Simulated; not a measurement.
# Ga2Se2 bilayer (AA') in a perpendicular field, part 4 of 4

Aim: how the Ga2Se2 bilayer (AA') screens a field along its normal, and what the field does to its bands. A positive field points along +c.

Plane-wave DFT, PBE-D3(BJ), built-in PAW (the session's first sound run).

So far, gap along the path (eV): step 3 (atoms held, field 0, PBE D3(BJ)) 1.53; step 6 (field 0.5 V/Å, PBE D3(BJ)) 1.29; step 7 (field -0.3 V/Å, PBE D3(BJ)) 1.43; step 12 (PBE spin-orbit, other threshold) 1.51; step 13 (PBE spin-orbit, field 0.3 V/Å) 1.41.

**14. A changed input**

This step: plane-wave DFT, PBE-D3(BJ), built-in PAW.

A run with a changed input: it repeats the earlier run at 0.1 V/Å with kpoints.mp_grid.shift to [0.5, 0.5, 0.0] and kpoints.mp_grid.grid from [12, 12, 1] to [10, 10, 1].

The input, input.yaml:

```yaml
crystal:
  lattice:
    - [3.7698586711, 0.0, 0.0]
    - [-1.8849293355, 3.2647933778, 0.0]
    - [0.0, 0.0, 30.8009422247]
  atoms:
    - { symbol: Se, position: [0.3333333333, 0.6666666667, 0.2921988533] }
    - { symbol: Ga, position: [0.0, 0.0, 0.3305481336] }
    - { symbol: Ga, position: [0.0, 0.0, 0.4099257479] }
    - { symbol: Se, position: [0.3333333333, 0.6666666667, 0.4481989837] }
    - { symbol: Se, position: [0.0, 0.0, 0.5518010163] }
    - { symbol: Ga, position: [0.3333333333, 0.6666666667, 0.5900742521] }
    - { symbol: Ga, position: [0.3333333333, 0.6666666667, 0.6694518664] }
    - { symbol: Se, position: [0.0, 0.0, 0.7078011467] }
kpoints:
  mp_grid: { grid: [10, 10, 1], shift: [0.5, 0.5, 0.0] }
  band_path:
    path: [[0, 0, 0], [0.5, 0, 0], [0.33333333, 0.33333333, 0], [0, 0, 0]]
    npoints: 16
hamiltonian:
  xc: pbe
  dispersion: d3bj
scf:
  occupations: { method: fermi_dirac, width: 0.02585 }
  convergence: { dr2_threshold: 1.0e-10 }
efield:
  axis: 3
  dipole_correction: true
  ramp_position: 0.97
  ramp_width: 0.06
  amplitude: 0.1
output:
  write_potential: true
  write_density: true
  volumetric_format: npy
```

Started as:

```bash
dft run input.yaml --threads 8 --pin off --max-ram 12288MiB --backend cpu --events-out ev --progress --plain --runs-dir out
```

Numbers of over 12 decimals in the logs are rounded to 6 here.

The log of the run:

```text
Warning: crystal.symmetry: narrowed to the stabiliser of the k-point mesh — unitary ops 6 → 2; excluded 4 operations that carry a point of the 10×10×1 mesh (shift [0.5, 0.5, 0]) off the mesh (the run samples exactly the mesh kpoints.mp_grid names, as under crystal.symmetry.detect: false, and its converged state has the mesh's symmetry, not the crystal's; ε∞, the Born charges and the force constants of a linear response (`dielectric:` by the response, `phonons.method: dfpt`) are averaged over those of the crystal's operations that the state keeps within a tolerance, where `mesh_tensors`, `unaveraged_element` or `gamma_mean_max_change_ev_ang2` stands beside them; [rest of the remark cut]
[...]
Crystal: 8 atoms, lattice volume = 379.092 Å³
Basis set: ecut = 420 eV, 7399 PW (Γ)
Bands: 70, of which v1, the nominal top of the filled ones, is band 58 counted from 1 (57 counted from 0)
Symmetry: 2 space group operations
k-points: 30 of 100 (time reversal used)
[...]
SCF iter  15: F=-37015.117731 eV  HF=-37015.117731 eV  |F-HF|=2.91e-11  |Δ(HF+E_count)|=  2.11e-10  Δρ=5.65e-8  dr2=1.71e-11  ethr=1.00e-12  p=0.092 e·Å  D=4.41e-2 V/Å  ΔV_dip=-1.36 eV  dr2_dipole=1.30e-13  V_vac-E_F(+/−)=5.29/3.83 eV  ⟨swp⟩=11.1  Hψ=7222  notcnv=0
SCF 1 converged in 15 iterations: F = -37015.117731 eV  dr2 = 1.71e-11
[...]
SCF converged after 15 iterations
Free energy (F): -37015.117731 eV
[...]
Internal energy: -37015.117731 eV  (E = F + TS)
E sigma→0 (E₀):  -37015.117731 eV
Fermi energy:    1.806431 eV
Dipole field:    D = 0.044112 V/Å  (p = 0.092414 e·Å, saw-weighted, corrected)
Work function:   not extracted (applied field tilts the vacuum); planar V_es + V_field profile in the machine report
[...]
--- Band table (eV; the first three rows and the last of 30) ---
  k-point 0: bands = [... 54 lower, -0.0033, 0.1085, 0.3266, 0.9378, 3.0017, 3.4110, 4.0008, 4.1361, ... 8 higher]
  k-point 1: bands = [... 54 lower, -0.3579, -0.2319, 0.3852, 0.8241, 3.7046, 3.8435, 3.9613, 4.1712, ... 8 higher]
  k-point 2: bands = [... 54 lower, -0.7650, -0.6303, 0.2473, 0.4131, 3.2470, 3.5075, 3.6322, 3.7672, ... 8 higher]
  k-point 29: bands = [... 54 lower, -0.9906, -0.9412, -0.7865, -0.4914, 2.6693, 2.7966, 3.0740, 3.1386, ... 8 higher]
```

Run time: 26 s. Hardware: 8 threads of Arm Neoverse V2, shared host; peak memory 1.8 GiB.

| quantity | this run | earlier run | difference |
| --- | --- | --- | --- |
| dipole along the normal (e·Å) | 0.09241 | 0.09242 | -7.0e-6 |
| gap along the path (eV) | 1.518 | 1.518 | -3.0e-6 |
| smallest direct gap along the path (eV) | 1.569 | 1.569 | -6.0e-6 |
| gap on the k-mesh (eV) | 1.731 | 1.518 | 0.21 |

What moves beyond 0.01 in its unit (for the dipole 0.5 % and 5e-5 e·Å): gap on the k-mesh (+0.214 eV).

The change shows in the results, which are not taken further.

**15. A changed input**

Another changed input: it repeats the earlier run at 0.1 V/Å with scf.mixing.algorithm to anderson, scf.mixing.beta to 0.7 and scf.mixing.ndim to 8.

input.yaml, as its differences from that of step 14:

```diff
@@ -15,3 +15,3 @@
 kpoints:
-  mp_grid: { grid: [10, 10, 1], shift: [0.5, 0.5, 0.0] }
+  mp_grid: { grid: [12, 12, 1] }
   band_path:
@@ -25,2 +25,3 @@
   convergence: { dr2_threshold: 1.0e-10 }
+  mixing: { algorithm: anderson, beta: 0.7, ndim: 8 }
 efield:
```

The log of the run:

```text
[...]
Crystal: 8 atoms, lattice volume = 379.092 Å³
Basis set: ecut = 420 eV, 7399 PW (Γ)
Bands: 70, of which v1, the nominal top of the filled ones, is band 58 counted from 1 (57 counted from 0)
Symmetry: 6 space group operations
k-points: 19 of 144 (time reversal used)
[...]
SCF iter  15: F=-37015.117508 eV  HF=-37015.117508 eV  |F-HF|=3.64e-11  |Δ(HF+E_count)|=  8.00e-11  Δρ=1.35e-7  dr2=8.42e-11  ethr=1.00e-12  p=0.092 e·Å  D=4.41e-2 V/Å  ΔV_dip=-1.36 eV  dr2_dipole=2.76e-11  V_vac-E_F(+/−)=5.38/3.91 eV  ⟨swp⟩=11.4  Hψ=4374  notcnv=0
SCF 1 converged in 15 iterations: F = -37015.117508 eV  dr2 = 8.42e-11
[...]
SCF converged after 15 iterations
Stability not checked: this state was not tested for a lower state beside it, because the mixer in use, unlike msr1, does not test its closes by its own steps (another_mixer; see scf.mixing.algorithm and scf.lower_state_search)
Free energy (F): -37015.117508 eV
[...]
Internal energy: -37015.117508 eV  (E = F + TS)
E sigma→0 (E₀):  -37015.117508 eV
Fermi energy:    1.722323 eV
Dipole field:    D = 0.044119 V/Å  (p = 0.092429 e·Å, saw-weighted, corrected)
Work function:   not extracted (applied field tilts the vacuum); planar V_es + V_field profile in the machine report
[...]
--- Band table (eV; the first three rows and the last of 19) ---
  k-point 0: bands = [... 54 lower, 0.1229, 0.2278, 0.2278, 0.8862, 2.4548, 3.0100, 3.5260, 3.6564, ... 8 higher]
  k-point 1: bands = [... 54 lower, 0.0146, 0.1244, 0.3204, 0.9370, 2.9676, 3.3842, 3.9566, 4.0926, ... 8 higher]
  k-point 2: bands = [... 54 lower, -0.2546, -0.1338, 0.3764, 0.8514, 3.5944, 3.7681, 3.8936, 4.1033, ... 8 higher]
  k-point 18: bands = [... 54 lower, -1.0671, -1.0648, -0.7241, -0.6967, 2.9753, 3.3080, 3.8641, 3.9786, ... 8 higher]
```

It took 20 s on 8 threads; peak memory 1.8 GiB.

Numbers from this step:

| Item | Value |
| --- | --- |
| gap on the k-mesh | 1.518 eV |
| dipole along the normal | 0.09243 e·Å |
| gap along the path | 1.518 eV |
| smallest direct gap along the path | 1.569 eV |
| gap, the smaller of path and mesh | 1.518 eV |

The electronic bands at the labelled points (eV, zero at the Fermi level of the run, which the smearing sets inside the gap):

| point | band 55 | band 56 | band 57 | band 58 | band 59 | band 60 | band 61 | band 62 |
| --- | --- | --- | --- | --- | --- | --- | --- | --- |
| Γ | -1.60 | -1.49 | -1.49 | -0.84 | 0.73 | 1.29 | 1.80 | 1.93 |
| M | -2.74 | -2.69 | -2.59 | -2.30 | 0.89 | 1.07 | 1.33 | 1.39 |
| K | -2.79 | -2.79 | -2.45 | -2.42 | 1.25 | 1.59 | 2.14 | 2.26 |
| Γ | -1.60 | -1.49 | -1.49 | -0.84 | 0.73 | 1.29 | 1.80 | 1.93 |

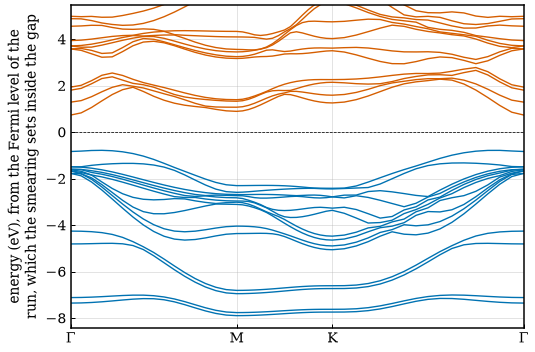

Electronic bands along the path; lines of filled and empty bands in two colours.

| quantity | this run | earlier run | difference |
| --- | --- | --- | --- |
| dipole along the normal (e·Å) | 0.09243 | 0.09242 | 8.5e-6 |
| gap along the path (eV) | 1.518 | 1.518 | -1.0e-6 |
| smallest direct gap along the path (eV) | 1.569 | 1.569 | -1.0e-6 |
| gap on the k-mesh (eV) | 1.518 | 1.518 | -1.3e-6 |

Nothing in the table moves by 0.01 in its unit (for the dipole 0.5 % and 5e-5 e·Å).

**16. Results**

* gap without field: 1.53 eV
* ionisation energy, upper face: 5.47 eV
* electron affinity, upper face: 3.94 eV
* equivalent conductor thickness, atoms held: 13.6 Å
* equivalent conductor thickness, atoms relaxed: 13.7 Å

The induced dipole equals that of a perfect conductor 13.59 Å thick, while the outer atoms lie 12.80 Å apart; an out-of-plane ε follows only once a thickness t is chosen, by 1 − 1/ε = 13.59 Å / t. The gap goes from 1.53 eV to 1.29 eV at 0.5 V/Å. Letting the atoms follow the field adds 0.16 Å to the equivalent conductor thickness: the ionic part of the response. With the field reversed the gap is 1.43 eV at -0.3 V/Å. Semilocal functionals give gaps that are too small, and excitons are not included. The field series itself is without spin-orbit coupling.

[Logs are printed without paths, hosts, clocks, repeated set-up lines and the standing remarks that a program may print on its own settings, such as how far it seeks lower states.]

[Hosts, paths, dates, database ids (printed as entryN), source tags and the programs' standing remarks are cut or masked in the printed files.]

[Maps of the electrostatic potential energy from the program leave out the sawtooth potential of an applied field or a dipole correction, so their vacuum need not be flat; planar profiles and work functions include it.]
